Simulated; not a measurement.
# Molecular dynamics of GaH$_{3}$Cl$_{2}$ (part 5 of 5)

The same run, continued: GaH$_{3}$Cl$_{2}$; RKS PBE-D4/def2-SVP. It belongs to a series of runs on one base structure; here: dynamics from the highest image of the converged band.

Geometry of the input (Å):
```
Ga 0.1217  -0.2389  -0.0758
H  0.1113  0.2735  1.5463
Cl 2.1012  -0.0149  -0.9043
H  -1.2099  -0.1545  -0.8787
Cl 0.1012  -2.3178  1.3273
H  0.1074  -0.8594  1.7592
```

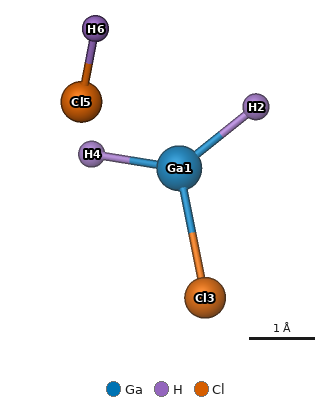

Figure 1. The geometry at step 172 of the log (ball-and-stick view, seen at an oblique angle; atoms are numbered from 1 in the order of the input).

Trajectory as extended XYZ, continued
```
6
Properties=species:S:1:pos:R:3:forces:R:3 step=143 time_fs=71.5 energy=-77440.43410 temperature=554.2
Ga    0.0693   -0.1010   -0.1195    0.9537   0.1725   0.1575
H    -0.2029    0.8033    1.1003   -0.0010   0.3014   0.3177
Cl    2.1446   -0.0886   -0.9019   -0.3926   0.0129   0.1982
H    -0.9084   -0.8442   -0.9941   -0.6267  -0.4220  -0.6554
Cl    0.1681   -2.4696    1.4024    0.3470  -0.3719  -1.1800
H    -0.1331   -2.3124    2.6194   -0.2805   0.3071   1.1621
6
Properties=species:S:1:pos:R:3:forces:R:3 step=145 time_fs=72.5 energy=-77440.43591 temperature=557.5
Ga    0.0688   -0.0972   -0.1225    0.9391   0.3450   0.4146
H    -0.2030    0.8178    1.1118    0.0429   0.1518   0.1046
Cl    2.1444   -0.0899   -0.9009   -0.3940   0.0124   0.1889
H    -0.9140   -0.8454   -0.9824   -0.6556  -0.4471  -0.6831
Cl    0.1696   -2.4751    1.4062    0.3206  -0.3311  -1.0479
H    -0.1388   -2.3495    2.6293   -0.2531   0.2690   1.0229
6
Properties=species:S:1:pos:R:3:forces:R:3 step=147 time_fs=73.5 energy=-77440.45085 temperature=585.7
Ga    0.0684   -0.0933   -0.1254    0.8122   0.4279   0.5705
H    -0.2028    0.8338    1.1243    0.0813  -0.0007  -0.1103
Cl    2.1441   -0.0912   -0.8997   -0.3938   0.0109   0.1783
H    -0.9259   -0.8508   -0.9773   -0.5679  -0.3809  -0.6056
Cl    0.1712   -2.4807    1.4099    0.1991  -0.2658  -0.5541
H    -0.1470   -2.3840    2.6488   -0.1308   0.2087   0.5211
6
Properties=species:S:1:pos:R:3:forces:R:3 step=149 time_fs=74.5 energy=-77440.45898 temperature=601.1
Ga    0.0682   -0.0894   -0.1283    0.5990   0.4193   0.6219
H    -0.2017    0.8498    1.1358    0.1095  -0.1358  -0.2987
Cl    2.1437   -0.0925   -0.8986   -0.3915   0.0083   0.1664
H    -0.9431   -0.8597   -0.9778   -0.3856  -0.2413  -0.4484
Cl    0.1728   -2.4864    1.4133    0.0373  -0.2140   0.0733
H    -0.1564   -2.4164    2.6732    0.0313   0.1635  -0.1145
6
Properties=species:S:1:pos:R:3:forces:R:3 step=150 time_fs=75.0 energy=-77440.45646 temperature=596.3
Ga    0.0681   -0.0874   -0.1297    0.4737   0.3872   0.6150
H    -0.2008    0.8574    1.1405    0.1191  -0.1925  -0.3771
Cl    2.1435   -0.0931   -0.8980   -0.3894   0.0067   0.1600
H    -0.9532   -0.8652   -0.9798   -0.2721  -0.1545  -0.3527
Cl    0.1736   -2.4893    1.4150   -0.0404  -0.1985   0.3662
H    -0.1610   -2.4321    2.6854    0.1091   0.1517  -0.4114
6
Properties=species:S:1:pos:R:3:forces:R:3 step=152 time_fs=76.0 energy=-77440.44002 temperature=564.9
Ga    0.0679   -0.0834   -0.1324    0.2151   0.2865   0.5544
H    -0.1981    0.8711    1.1472    0.1293  -0.2797  -0.4955
Cl    2.1429   -0.0944   -0.8967   -0.3831   0.0027   0.1464
H    -0.9751   -0.8770   -0.9861   -0.0298   0.0298  -0.1528
Cl    0.1753   -2.4951    1.4186   -0.1648  -0.1877   0.8210
H    -0.1694   -2.4622    2.7062    0.2333   0.1484  -0.8735
6
Properties=species:S:1:pos:R:3:forces:R:3 step=154 time_fs=77.0 energy=-77440.41905 temperature=524.8
Ga    0.0678   -0.0793   -0.1351   -0.0225   0.1600   0.4536
H    -0.1942    0.8821    1.1492    0.1281  -0.3286  -0.5588
Cl    2.1423   -0.0957   -0.8955   -0.3740  -0.0018   0.1322
H    -0.9973   -0.8885   -0.9939    0.2003   0.2028   0.0315
Cl    0.1769   -2.5009    1.4223   -0.2312  -0.1952   1.0488
H    -0.1756   -2.4910    2.7187    0.2993   0.1627  -1.1073
6
Properties=species:S:1:pos:R:3:forces:R:3 step=156 time_fs=78.0 energy=-77440.40630 temperature=500.2
Ga    0.0677   -0.0753   -0.1377   -0.2142   0.0268   0.3307
H    -0.1891    0.8901    1.1458    0.1166  -0.3375  -0.5656
Cl    2.1415   -0.0970   -0.8941   -0.3619  -0.0069   0.1175
H    -1.0176   -0.8981   -1.0013    0.3920   0.3444   0.1802
Cl    0.1784   -2.5068    1.4264   -0.2311  -0.2088   1.0300
H    -0.1790   -2.5182    2.7208    0.2986   0.1819  -1.0928
6
Properties=species:S:1:pos:R:3:forces:R:3 step=158 time_fs=79.0 energy=-77440.40614 temperature=499.7
Ga    0.0675   -0.0712   -0.1402   -0.3484  -0.1038   0.1943
H    -0.1828    0.8948    1.1371    0.0962  -0.3061  -0.5163
Cl    2.1406   -0.0983   -0.8928   -0.3470  -0.0122   0.1025
H    -1.0342   -0.9044   -1.0071    0.5326   0.4448   0.2848
Cl    0.1799   -2.5128    1.4307   -0.1613  -0.2170   0.7647
H    -0.1796   -2.5436    2.7126    0.2279   0.1943  -0.8299
6
Properties=species:S:1:pos:R:3:forces:R:3 step=159 time_fs=79.5 energy=-77440.40910 temperature=505.3
Ga    0.0674   -0.0692   -0.1415   -0.3928  -0.1669   0.1224
H    -0.1794    0.8960    1.1308    0.0830  -0.2754  -0.4713
Cl    2.1401   -0.0989   -0.8921   -0.3385  -0.0150   0.0950
H    -1.0406   -0.9060   -1.0090    0.5821   0.4783   0.3198
Cl    0.1806   -2.5158    1.4330   -0.1005  -0.2156   0.5444
H    -0.1790   -2.5556    2.7053    0.1667   0.1946  -0.6103
6
Properties=species:S:1:pos:R:3:forces:R:3 step=161 time_fs=80.5 energy=-77440.41405 temperature=514.5
Ga    0.0672   -0.0651   -0.1440   -0.4361  -0.2878  -0.0261
H    -0.1718    0.8966    1.1151    0.0515  -0.1852  -0.3428
Cl    2.1391   -0.1002   -0.8907   -0.3194  -0.0207   0.0800
H    -1.0493   -0.9058   -1.0105    0.6388   0.5117   0.3556
Cl    0.1821   -2.5218    1.4375    0.0642  -0.1975  -0.0359
H    -0.1768   -2.5783    2.6871    0.0009   0.1794  -0.0309
6
Properties=species:S:1:pos:R:3:forces:R:3 step=163 time_fs=81.5 energy=-77440.41114 temperature=509.0
Ga    0.0669   -0.0611   -0.1465   -0.4202  -0.3979  -0.1739
H    -0.1638    0.8954    1.0961    0.0153  -0.0607  -0.1700
Cl    2.1380   -0.1015   -0.8893   -0.2974  -0.0265   0.0650
H    -1.0519   -0.9006   -1.0087    0.6383   0.4999   0.3462
Cl    0.1835   -2.5279    1.4421    0.2558  -0.1587  -0.6891
H    -0.1746   -2.5993    2.6685   -0.1918   0.1438   0.6218
6
Properties=species:S:1:pos:R:3:forces:R:3 step=165 time_fs=82.5 energy=-77440.40410 temperature=495.8
Ga    0.0666   -0.0572   -0.1491   -0.3467  -0.4878  -0.3055
H    -0.1557    0.8937    1.0755   -0.0227   0.0881   0.0321
Cl    2.1369   -0.1028   -0.8879   -0.2723  -0.0322   0.0500
H    -1.0483   -0.8907   -1.0035    0.5792   0.4426   0.2918
Cl    0.1850   -2.5340    1.4465    0.4096  -0.1124  -1.1940
H    -0.1742   -2.6189    2.6559   -0.3470   0.1016   1.1255
6
Properties=species:S:1:pos:R:3:forces:R:3 step=166 time_fs=83.0 energy=-77440.40315 temperature=494.1
Ga    0.0664   -0.0553   -0.1504   -0.2892  -0.5200  -0.3578
H    -0.1517    0.8930    1.0651   -0.0411   0.1663   0.1370
Cl    2.1362   -0.1035   -0.8872   -0.2586  -0.0350   0.0427
H    -1.0445   -0.8842   -0.9998    0.5271   0.3968   0.2477
Cl    0.1858   -2.5371    1.4486    0.4490  -0.0939  -1.3151
H    -0.1752   -2.6283    2.6533   -0.3871   0.0859   1.2455
6
Properties=species:S:1:pos:R:3:forces:R:3 step=168 time_fs=84.0 energy=-77440.41103 temperature=509.1
Ga    0.0660   -0.0514   -0.1530   -0.1356  -0.5450  -0.4164
H    -0.1440    0.8931    1.0457   -0.0732   0.3153   0.3346
Cl    2.1350   -0.1048   -0.8857   -0.2290  -0.0405   0.0283
H    -1.0331   -0.8683   -0.9908    0.3776   0.2714   0.1261
Cl    0.1875   -2.5433    1.4525    0.4256  -0.0810  -1.2177
H    -0.1799   -2.6465    2.6572   -0.3654   0.0799   1.1450
6
Properties=species:S:1:pos:R:3:forces:R:3 step=170 time_fs=85.0 energy=-77440.42414 temperature=533.9
Ga    0.0655   -0.0476   -0.1557    0.0616  -0.4982  -0.3889
H    -0.1370    0.8962    1.0295   -0.0952   0.4306   0.4866
Cl    2.1336   -0.1061   -0.8843   -0.1969  -0.0455   0.0148
H    -1.0181   -0.8499   -0.9807    0.1719   0.1056  -0.0354
Cl    0.1893   -2.5495    1.4560    0.2821  -0.1045  -0.7384
H    -0.1881   -2.6639    2.6717   -0.2236   0.1119   0.6612
6
Properties=species:S:1:pos:R:3:forces:R:3 step=172 time_fs=86.0 energy=-77440.42575 temperature=536.8
Ga    0.0651   -0.0439   -0.1584    0.2844  -0.3655  -0.2575
H    -0.1309    0.9034    1.0179   -0.1036   0.4858   0.5616
Cl    2.1322   -0.1074   -0.8828   -0.1629  -0.0500   0.0025
H    -1.0016   -0.8305   -0.9708   -0.0747  -0.0875  -0.2240
Cl    0.1912   -2.5557    1.4594    0.0832  -0.1503  -0.1020
H    -0.1984   -2.6803    2.6925   -0.0264   0.1675   0.0194
6
Properties=species:S:1:pos:R:3:forces:R:3 step=173 time_fs=86.5 energy=-77440.41974 temperature=525.4
Ga    0.0649   -0.0421   -0.1598    0.3962  -0.2686  -0.1546
H    -0.1282    0.9087    1.0140   -0.1026   0.4853   0.5643
Cl    2.1315   -0.1081   -0.8821   -0.1455  -0.0521  -0.0032
H    -0.9934   -0.8209   -0.9666   -0.2041  -0.1869  -0.3211
Cl    0.1922   -2.5588    1.4610   -0.0143  -0.1747   0.2014
H    -0.2037   -2.6879    2.7034    0.0701   0.1969  -0.2868
6
Properties=species:S:1:pos:R:3:forces:R:3 step=175 time_fs=87.5 energy=-77440.39921 temperature=486.2
Ga    0.0646   -0.0385   -0.1625    0.5952  -0.0330   0.1033
H    -0.1235    0.9227    1.0104   -0.0917   0.4268   0.5004
Cl    2.1300   -0.1095   -0.8807   -0.1104  -0.0558  -0.0134
H    -0.9788   -0.8035   -0.9607   -0.4471  -0.3701  -0.4995
Cl    0.1941   -2.5651    1.4644   -0.1736  -0.2146   0.6830
H    -0.2137   -2.7016    2.7224    0.2276   0.2468  -0.7737
6
Properties=species:S:1:pos:R:3:forces:R:3 step=177 time_fs=88.5 energy=-77440.38155 temperature=452.5
Ga    0.0643   -0.0349   -0.1653    0.7218   0.2148   0.3803
H    -0.1198    0.9408    1.0115   -0.0734   0.3027   0.3605
Cl    2.1285   -0.1109   -0.8792   -0.0756  -0.0592  -0.0226
H    -0.9685   -0.7895   -0.9595   -0.6250  -0.4998  -0.6229
Cl    0.1959   -2.5715    1.4680   -0.2641  -0.2339   0.9398
H    -0.2216   -2.7130    2.7342    0.3163   0.2754  -1.0351
6
Properties=species:S:1:pos:R:3:forces:R:3 step=179 time_fs=89.5 energy=-77440.38086 temperature=451.2
Ga    0.0641   -0.0312   -0.1680    0.7370   0.4180   0.6098
H    -0.1167    0.9618    1.0160   -0.0536   0.1381   0.1766
Cl    2.1270   -0.1122   -0.8778   -0.0417  -0.0626  -0.0311
H    -0.9640   -0.7803   -0.9643   -0.6919  -0.5432  -0.6564
Cl    0.1977   -2.5779    1.4718   -0.2749  -0.2272   0.9503
H    -0.2265   -2.7218    2.7362    0.3252   0.2770  -1.0492
6
Properties=species:S:1:pos:R:3:forces:R:3 step=181 time_fs=90.5 energy=-77440.39805 temperature=484.0
Ga    0.0640   -0.0275   -0.1706    0.6280   0.5368   0.7436
H    -0.1142    0.9841    1.0222   -0.0374  -0.0382  -0.0165
Cl    2.1255   -0.1137   -0.8763   -0.0088  -0.0661  -0.0393
H    -0.9662   -0.7762   -0.9753   -0.6302  -0.4894  -0.5865
Cl    0.1994   -2.5843    1.4759   -0.2019  -0.1931   0.7148
H    -0.2283   -2.7279    2.7283    0.2501   0.2500  -0.8160
6
Properties=species:S:1:pos:R:3:forces:R:3 step=182 time_fs=91.0 energy=-77440.40939 temperature=505.6
Ga    0.0640   -0.0256   -0.1719    0.5328   0.5607   0.7693
H    -0.1130    0.9952    1.0254   -0.0314  -0.1227  -0.1071
Cl    2.1247   -0.1144   -0.8756    0.0073  -0.0679  -0.0435
H    -0.9695   -0.7760   -0.9829   -0.5560  -0.4303  -0.5167
Cl    0.2002   -2.5876    1.4780   -0.1341  -0.1661   0.5094
H    -0.2283   -2.7301    2.7212    0.1813   0.2263  -0.6113
6
Properties=species:S:1:pos:R:3:forces:R:3 step=184 time_fs=92.0 energy=-77440.42540 temperature=536.1
Ga    0.0641   -0.0218   -0.1743    0.2880   0.5460   0.7464
H    -0.1110    1.0163    1.0307   -0.0245  -0.2721  -0.2634
Cl    2.1232   -0.1158   -0.8742    0.0389  -0.0718  -0.0519
H    -0.9801   -0.7784   -1.0017   -0.3475  -0.2683  -0.3282
Cl    0.2018   -2.5941    1.4823    0.0552  -0.0962  -0.0437
H    -0.2271   -2.7328    2.7033   -0.0101   0.1625  -0.0592
6
Properties=species:S:1:pos:R:3:forces:R:3 step=186 time_fs=93.0 energy=-77440.42152 temperature=528.7
Ga    0.0642   -0.0179   -0.1767    0.0134   0.4699   0.6495
H    -0.1092    1.0349    1.0336   -0.0240  -0.3853  -0.3760
Cl    2.1217   -0.1173   -0.8728    0.0701  -0.0760  -0.0606
H    -0.9939   -0.7834   -1.0236   -0.1025  -0.0809  -0.1093
Cl    0.2035   -2.6007    1.4866    0.2819  -0.0185  -0.6800
H    -0.2260   -2.7340    2.6849   -0.2389   0.0909   0.5765
6
Properties=species:S:1:pos:R:3:forces:R:3 step=188 time_fs=94.0 energy=-77440.40186 temperature=491.3
Ga    0.0643   -0.0139   -0.1789   -0.2462   0.3592   0.5103
H    -0.1076    1.0498    1.0328   -0.0291  -0.4554  -0.4389
Cl    2.1202   -0.1187   -0.8714    0.1011  -0.0804  -0.0695
H    -1.0087   -0.7892   -1.0466    0.1334   0.0976   0.1025
Cl    0.2052   -2.6073    1.4907    0.4702   0.0423  -1.1860
H    -0.2272   -2.7343    2.6720   -0.4293   0.0367   1.0816
6
Properties=species:S:1:pos:R:3:forces:R:3 step=189 time_fs=94.5 energy=-77440.39216 temperature=472.9
Ga    0.0643   -0.0119   -0.1800   -0.3608   0.2971   0.4327
H    -0.1069    1.0557    1.0309   -0.0335  -0.4734  -0.4511
Cl    2.1194   -0.1195   -0.8707    0.1166  -0.0825  -0.0740
H    -1.0157   -0.7918   -1.0578    0.2379   0.1762   0.1974
Cl    0.2061   -2.6106    1.4926    0.5212   0.0584  -1.3146
H    -0.2293   -2.7343    2.6691   -0.4814   0.0242   1.2096
6
Properties=species:S:1:pos:R:3:forces:R:3 step=191 time_fs=95.5 energy=-77440.38371 temperature=456.6
Ga    0.0643   -0.0079   -0.1822   -0.5494   0.1664   0.2714
H    -0.1058    1.0640    1.0239   -0.0451  -0.4744  -0.4370
Cl    2.1180   -0.1210   -0.8694    0.1476  -0.0868  -0.0829
H    -1.0279   -0.7957   -1.0787    0.4092   0.3040   0.3553
Cl    0.2081   -2.6171    1.4963    0.5004   0.0565  -1.2394
H    -0.2368   -2.7342    2.6721   -0.4626   0.0342   1.1326
6
Properties=species:S:1:pos:R:3:forces:R:3 step=193 time_fs=96.5 energy=-77440.38897 temperature=466.3
Ga    0.0643   -0.0038   -0.1844   -0.6781   0.0319   0.1081
H    -0.1051    1.0678    1.0127   -0.0602  -0.4292  -0.3728
Cl    2.1166   -0.1225   -0.8680    0.1784  -0.0907  -0.0913
H    -1.0363   -0.7966   -1.0961    0.5242   0.3885   0.4653
Cl    0.2101   -2.6237    1.4995    0.3290   0.0208  -0.7794
H    -0.2487   -2.7336    2.6857   -0.2933   0.0788   0.6700
6
Properties=species:S:1:pos:R:3:forces:R:3 step=195 time_fs=97.5 energy=-77440.39481 temperature=477.3
Ga    0.0641    0.0003   -0.1865   -0.7459  -0.1033  -0.0530
H    -0.1050    1.0675    0.9979   -0.0781  -0.3400  -0.2612
Cl    2.1152   -0.1241   -0.8667    0.2088  -0.0941  -0.0991
H    -1.0396   -0.7939   -1.1092    0.5816   0.4285   0.5252
Cl    0.2123   -2.6302    1.5026    0.0825  -0.0221  -0.1503
H    -0.2634   -2.7324    2.7056   -0.0490   0.1309   0.0382
6
Properties=species:S:1:pos:R:3:forces:R:3 step=196 time_fs=98.0 energy=-77440.39489 temperature=477.5
Ga    0.0640    0.0023   -0.1875   -0.7571  -0.1696  -0.1312
H    -0.1052    1.0660    0.9896   -0.0879  -0.2802  -0.1893
Cl    2.1146   -0.1249   -0.8661    0.2237  -0.0955  -0.1025
H    -1.0392   -0.7910   -1.1139    0.5888   0.4320   0.5363
Cl    0.2134   -2.6335    1.5041   -0.0407  -0.0390   0.1541
H    -0.2711   -2.7313    2.7161    0.0732   0.1523  -0.2674
6
Properties=species:S:1:pos:R:3:forces:R:3 step=198 time_fs=99.0 energy=-77440.39070 temperature=469.7
Ga    0.0637    0.0063   -0.1897   -0.7349  -0.2944  -0.2769
H    -0.1063    1.0613    0.9716   -0.1084  -0.1360  -0.0196
Cl    2.1133   -0.1265   -0.8648    0.2528  -0.0975  -0.1083
H    -1.0342   -0.7822   -1.1194    0.5603   0.4063   0.5202
Cl    0.2155   -2.6400    1.5072   -0.2466  -0.0569   0.6441
H    -0.2856   -2.7280    2.7345    0.2767   0.1785  -0.7595
6
Properties=species:S:1:pos:R:3:forces:R:3 step=200 time_fs=100.0 energy=-77440.38810 temperature=464.9
Ga    0.0633    0.0103   -0.1918   -0.6536  -0.3959  -0.3940
H    -0.1084    1.0553    0.9535   -0.1283   0.0286   0.1706
Cl    2.1121   -0.1281   -0.8636    0.2804  -0.0982  -0.1123
H    -1.0238   -0.7694   -1.1199    0.4739   0.3370   0.4521
Cl    0.2176   -2.6466    1.5104   -0.3697  -0.0534   0.9161
H    -0.2975   -2.7230    2.7458    0.3975   0.1820  -1.0325
```

Results in brief

| quantity | value |
| --- | --- |
| outcome | finished |
| mean temperature over the second half | 556 K |
| trajectory | 200 steps, 100 fs |
| ensemble | nve |
| temperature in the input | 300.0 K |
| time step | 0.5 fs |
| potential energy (last step) | −77440.3881 eV |
| mean-field energy (last step) | −77440.2666 eV |
| largest force (length of the vector) (last step) | 1.121 eV/Å |
| wall time | 7.3 min |
| peak memory | 0.12 GiB |

Remarks

So short a trajectory is not equilibrated.

Hardware used: one thread of Arm Neoverse V1. The host was shared with other jobs. The program was a development build.
